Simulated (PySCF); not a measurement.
# Run report: AuP₃H₅ (charge +1), geometry relaxation

AuP₃H₅, charge +1, computed with PBE0-D3(BJ)/def2-SVP geometry optimisation, gas phase (PySCF 2.14.0).

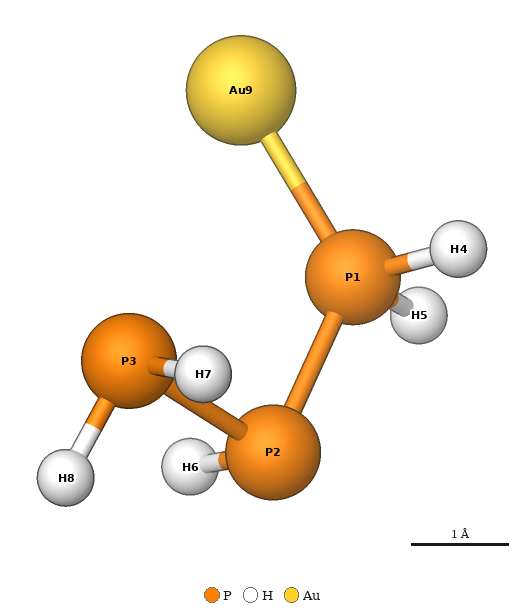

Fig. 1: The structure as given in the input (ball-and-stick view, seen at a tilt; atoms are numbered from 1 in the order of the input). Sticks mark near contacts. Bond lengths as drawn: Au–P 2.29 Å, H–P 1.38 to 1.41 Å and P–P 2.17 to 2.19 Å.

Input
```
{"job": {"xc": "PBE0", "basis": "def2-SVP", "d3": "d3bj", "grid": 1, "kind": "geom"}, "charge": 1, "multiplicity": 1}
P      1.733038     0.154527    -0.364987
P     -0.046127    -0.276556     0.799202
P     -1.492516    -0.108426    -0.831971
H      1.944388     1.506445    -0.201380
H      2.791238    -0.293024     0.395478
H      0.160963    -1.658999     0.640396
H     -1.901345     1.176383    -0.465348
H     -2.492875    -0.714042    -0.071754
Au     2.030275    -0.361638    -2.575715
```

The first line tells a small driver script what to run in PySCF; the rest is the geometry in Å.

Launch command:
```bash
OMP_NUM_THREADS=1 python <driver script> task.json out
```

The program's output
```
step   0  E = -1161.84770998  max force = 0.021030
step   1  E = -1161.85262328  max force = 0.004384
step   2  E = -1161.85286936  max force = 0.001119
step   3  E = -1161.85292245  max force = 0.001233
step   4  E = -1161.85294753  max force = 0.000554
step   5  E = -1161.85298012  max force = 0.000578
step   6  E = -1161.85299008  max force = 0.000341
optimisation converged
```

Trajectory as extended XYZ (Å, eV, eV/Å), 7 frames, from step=0 to step=6
```
9
Properties=species:S:1:pos:R:3:forces:R:3 step=0 energy=-31615.48653
P     1.7330    0.1545   -0.3650   -0.0466  -0.3161  -0.8943
P    -0.0461   -0.2766    0.7992    0.0648   0.2399   0.6879
P    -1.4925   -0.1084   -0.8320    0.1143  -0.1630  -1.0814
H     1.9444    1.5065   -0.2014   -0.0111   0.9684  -0.0169
H     2.7912   -0.2930    0.3955    0.6899  -0.4945   0.5154
H     0.1610   -1.6590    0.6404    0.0385  -0.4985  -0.0082
H    -1.9014    1.1764   -0.4653   -0.1558   0.6605   0.1278
H    -2.4929   -0.7140   -0.0717   -0.5102  -0.4128   0.3748
Au    2.0303   -0.3616   -2.5757   -0.1837   0.0161   0.2949
9
Properties=species:S:1:pos:R:3:forces:R:3 step=1 energy=-31615.62023
P     1.7782    0.1762   -0.3403    0.2167   0.0890  -0.0196
P    -0.0234   -0.2786    0.8271   -0.0316  -0.0622   0.2255
P    -1.4655   -0.0954   -0.8699   -0.1105   0.0514  -0.0446
H     1.9793    1.5731   -0.2065   -0.0507  -0.0358  -0.0527
H     2.8806   -0.3206    0.4023   -0.0515  -0.0442  -0.0594
H     0.1907   -1.6825    0.6492   -0.0105   0.0308   0.0084
H    -1.8920    1.2151   -0.4914    0.0208  -0.0340  -0.0341
H    -2.4947   -0.7436   -0.1197    0.0211  -0.0159  -0.0444
Au    1.7737   -0.4191   -2.5265   -0.0038   0.0209   0.0209
9
Properties=species:S:1:pos:R:3:forces:R:3 step=2 energy=-31615.62693
P     1.7847    0.1780   -0.3568    0.0211   0.0437   0.0576
P     0.0083   -0.2657    0.8750   -0.0060   0.0144   0.0255
P    -1.4296   -0.1095   -0.8431   -0.0161  -0.0047   0.0377
H     1.9908    1.5721   -0.2270    0.0142   0.0009   0.0120
H     2.9136   -0.3490    0.3174    0.0034  -0.0150  -0.0357
H     0.2183   -1.6698    0.7110    0.0033  -0.0133  -0.0055
H    -1.8753    1.1970   -0.4860   -0.0072   0.0204  -0.0249
H    -2.4659   -0.7703   -0.1189   -0.0247  -0.0218  -0.0199
Au    1.5817   -0.3575   -2.5472    0.0120  -0.0245  -0.0468
9
Properties=species:S:1:pos:R:3:forces:R:3 step=3 energy=-31615.62837
P     1.7882    0.1850   -0.3490   -0.0417  -0.0104   0.0078
P    -0.0001   -0.2506    0.8815    0.0071   0.0113  -0.0634
P    -1.4367   -0.1142   -0.8465    0.0270  -0.0098   0.0248
H     2.0090    1.5766   -0.2168    0.0161  -0.0046   0.0129
H     2.9115   -0.3618    0.3180   -0.0007   0.0041   0.0027
H     0.2114   -1.6561    0.7239    0.0043   0.0034   0.0028
H    -1.8963    1.1928   -0.5078   -0.0085  -0.0006   0.0001
H    -2.4765   -0.7853   -0.1352    0.0068   0.0056  -0.0001
Au    1.6160   -0.3624   -2.5435   -0.0104   0.0010   0.0124
9
Properties=species:S:1:pos:R:3:forces:R:3 step=4 energy=-31615.62905
P     1.7901    0.1875   -0.3503   -0.0285  -0.0101  -0.0133
P     0.0051   -0.2368    0.8857    0.0006   0.0035  -0.0235
P    -1.4293   -0.1195   -0.8433    0.0194  -0.0047   0.0064
H     2.0306    1.5749   -0.2130    0.0127   0.0071   0.0067
H     2.9140   -0.3752    0.3013    0.0029  -0.0055   0.0127
H     0.2198   -1.6428    0.7378    0.0002   0.0006   0.0056
H    -1.9002    1.1864   -0.5171   -0.0057   0.0035  -0.0019
H    -2.4685   -0.7935   -0.1350   -0.0013  -0.0009   0.0065
Au    1.5648   -0.3568   -2.5416   -0.0003   0.0065   0.0007
9
Properties=species:S:1:pos:R:3:forces:R:3 step=5 energy=-31615.62994
P     1.7920    0.1911   -0.3458    0.0162   0.0297  -0.0235
P     0.0038   -0.2225    0.8857   -0.0050  -0.0149   0.0173
P    -1.4231   -0.1372   -0.8482   -0.0056   0.0074  -0.0123
H     2.0638    1.5703   -0.1828    0.0028   0.0000   0.0095
H     2.9085   -0.4040    0.2905   -0.0093  -0.0115   0.0019
H     0.2252   -1.6294    0.7568   -0.0046   0.0037   0.0048
H    -1.9113    1.1682   -0.5442    0.0034  -0.0069   0.0013
H    -2.4613   -0.8142   -0.1409    0.0006   0.0018   0.0028
Au    1.5289   -0.2981   -2.5469    0.0016  -0.0092  -0.0017
9
Properties=species:S:1:pos:R:3:forces:R:3 step=6 energy=-31615.63021
P     1.7936    0.1931   -0.3447    0.0162  -0.0009  -0.0024
P     0.0006   -0.2105    0.8843   -0.0055   0.0023   0.0175
P    -1.4219   -0.1372   -0.8533   -0.0081  -0.0006  -0.0122
H     2.0841    1.5675   -0.1735   -0.0013   0.0010  -0.0012
H     2.8990   -0.4214    0.2926   -0.0032  -0.0027  -0.0006
H     0.2213   -1.6182    0.7663   -0.0011  -0.0022  -0.0002
H    -1.9163    1.1673   -0.5571    0.0027   0.0002   0.0019
H    -2.4598   -0.8150   -0.1462   -0.0009   0.0012   0.0007
Au    1.5257   -0.3013   -2.5442    0.0012   0.0018  -0.0035
```

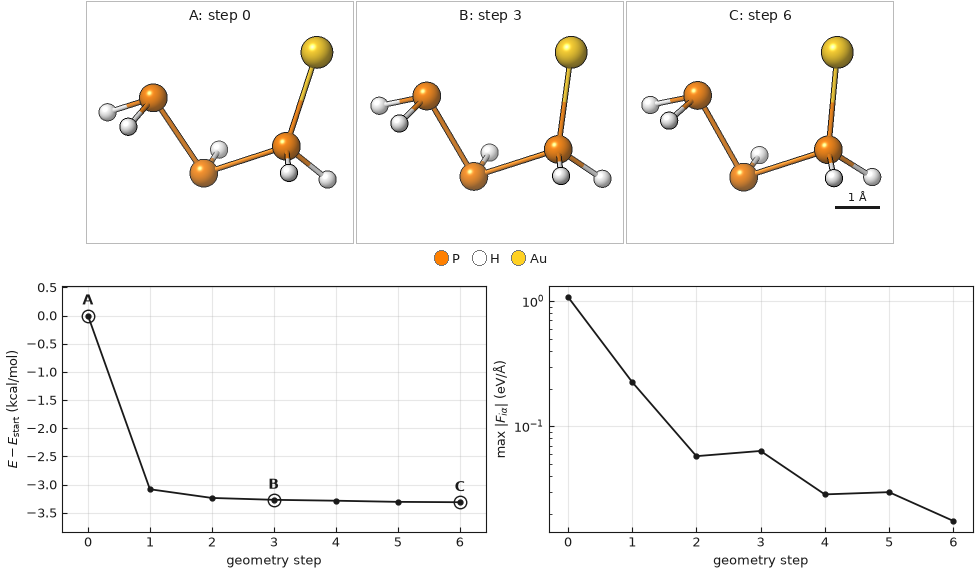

Fig. 2: Frames of the relaxation (ball-and-stick view, seen at a tilt) above the curves, on which the letters mark them (steps are counted from 0).

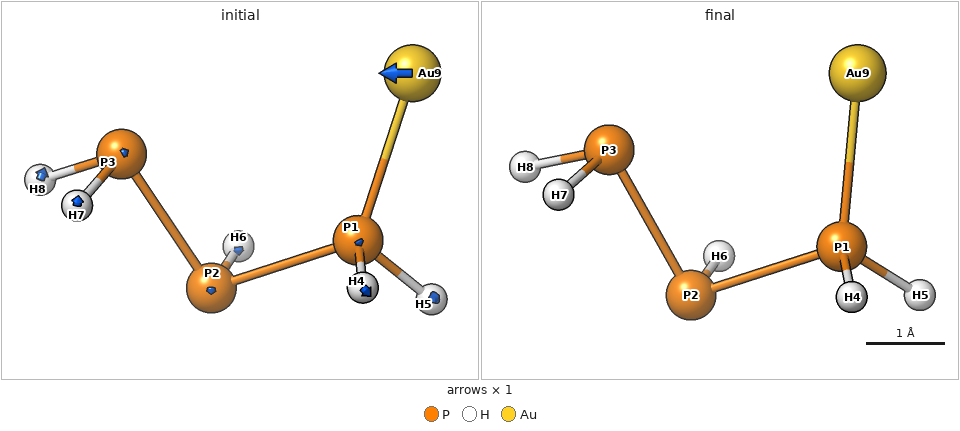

Fig. 3: Before (left) and after (right) the relaxation, at one scale (ball-and-stick view, seen at a tilt). The blue arrows give the displacements, at true length. Over 6 geometry steps the energy falls by 3.31 kcal/mol. Largest force component: 1.1 eV/Å at the start, 0.018 eV/Å at the end. The atom that moves furthest after the best rigid fit is Au9 (0.45 Å). By element the largest moves are Au 0.45 Å, H 0.19 Å, P 0.11 Å. Among the contacts that change: P2–P3 2.187 → 2.247 Å, P1–P2 2.169 → 2.211 Å, P1–H4 1.378 → 1.415 Å, P3–H8 1.395 → 1.427 Å. Among the angles that change: P2–P1–Au9 125.4° → 113.8°, H5–P1–Au9 111.1° → 115.7°, H4–P1–H5 97.8° → 101.9°. (Atoms are counted from 1 in the order of the input.)

Results in brief

```csv
quantity,value
outcome,converged
total energy,−1161.852990 hartree
point group,C1
hardware,"1 CPU thread, shared host"
wall time,45 s
peak memory,0.48 GiB
```

Hardware used: one thread of Arm Neoverse V1. The machine was shared with other jobs.
